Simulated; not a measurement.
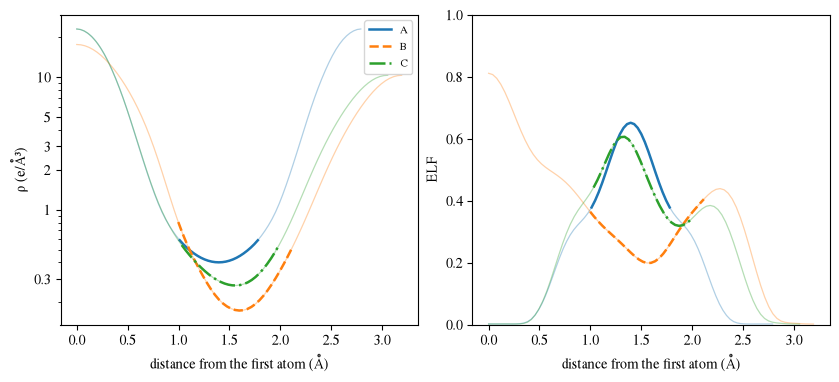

The picture shows: HgSb$_{2}$Pb$_{2}$. Valence electron density and electron localisation function along straight lines between neighbouring atoms. Thin, pale parts lie inside the atomic spheres.

Space group R-3m; a cell that goes back to a database of computed crystals (as listed there, or changed since), not necessarily the ambient phase; started from the CaGa2As2-166 prototype, which need not be the ambient phase.

The calculation used an electronic-structure code, DFT, PBEsol, plane waves, PAW.

The density is the valence pseudo-density of a PAW calculation; it isn't the true density close to the nuclei.

Input file:

```
crystal:
  lattice:
    - [2.29058126, 1.32246771, 9.56721085]
    - [-2.29058126, 1.32246771, 9.56721085]
    - [0.0, -2.64493541, 9.56721085]
  atoms:
    - { symbol: Hg, position: [0.0, 0.0, 0.0] }
    - { symbol: Sb, position: [0.45131017, 0.45131017, 0.45131017] }
    - { symbol: Sb, position: [0.54868983, 0.54868983, 0.54868983] }
    - { symbol: Pb, position: [0.25628032, 0.25628032, 0.25628032] }
    - { symbol: Pb, position: [0.74371968, 0.74371968, 0.74371968] }
kpoints:
  mp_grid: { grid: [6, 6, 6] }
hamiltonian:
  xc: pbesol
scf:
  occupations: { method: fermi_dirac, width: 0.03 }
relax:
  f_tol: 0.01
  cell: {}
  max_steps: 120
output:
  write_density: true
  write_potential: true
  elf: true
  volumetric_format: npy
```

Command:

```sh
dft run input.yaml --threads 2 --pin off --max-ram 2211MiB --backend cpu --events-out ev --progress --plain --runs-dir out
```

Below, planes, directions and counts refer to the conventional cell (a = 4.81 Å, b = 4.81 Å, c = 25.48 Å, α = 90.00°, β = 90.00°, γ = 120.00°).

The fields are those of the run's last geometry, not of the input's.

> Which curve belongs to which contact (Hg–Pb, Sb–Pb and Sb–Sb)? The first atom named is at distance zero.

Curve A: Sb–Sb (2.79 Å): the density is about 0.4 e/Å³ at the midpoint; the ELF peaks at about 0.65 between the atoms. Curve B: Hg–Pb (3.19 Å): ρ is about 0.17 e/Å³ halfway; the ELF is about 0.20 at the midpoint (no shared electron pair shows on this line). Curve C: Sb–Pb (3.06 Å): the density is about 0.27 e/Å³ at the midpoint; the ELF peaks at about 0.60 between the atoms.

Time and hardware: the PBEsol relaxation behind this (5 atoms in its input) needed 34 s on 2 threads of Intel Xeon 6975P-C (Granite Rapids), with a peak memory of 0.68 GiB. The host was shared with other jobs. The program was a development build.
